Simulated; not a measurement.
# States layer by layer in honeycomb ZnO under 2H-MoS₂

The density of states of honeycomb ZnO under 2H-MoS₂, projected onto the atoms of each layer (PBE-D3(BJ), 18 × 18 k-points in the plane). Symbols along the top name the layers, the dashed line is the valence edge. The brightest or darkest 1 % of values share one colour.

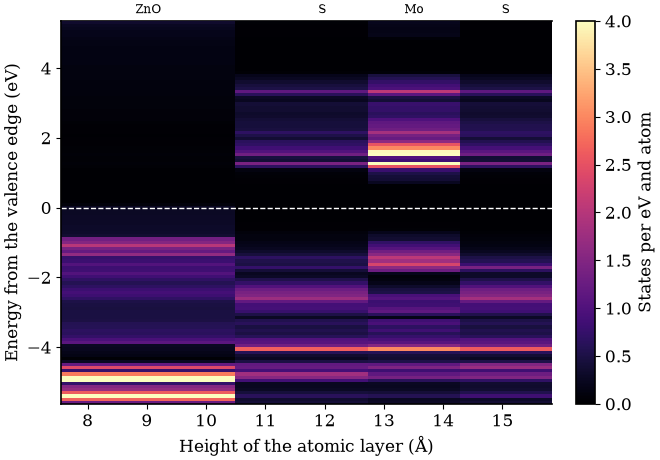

On this mesh of k-points the gap is 0.56 eV, and no layer has states in it. In the top 1 eV of the valence band the ZnO layer at 9.0 Å has the most states per atom (0.49 per eV), in the lowest 1 eV of the conduction band the Mo layer at 13.5 Å (1.55). Both sheets share one cell in the plane, so at least one of them is strained.

Values given without a source come from calculations.

The run (SCF, bands and DOS, PBE-D3(BJ), ZnMoS2O, 5 atoms, k-mesh 18×18×1, cutoff 420 eV) took 40 s on 2 threads of Intel Xeon at 2.50GHz (Skylake/Cascade Lake), shared host.
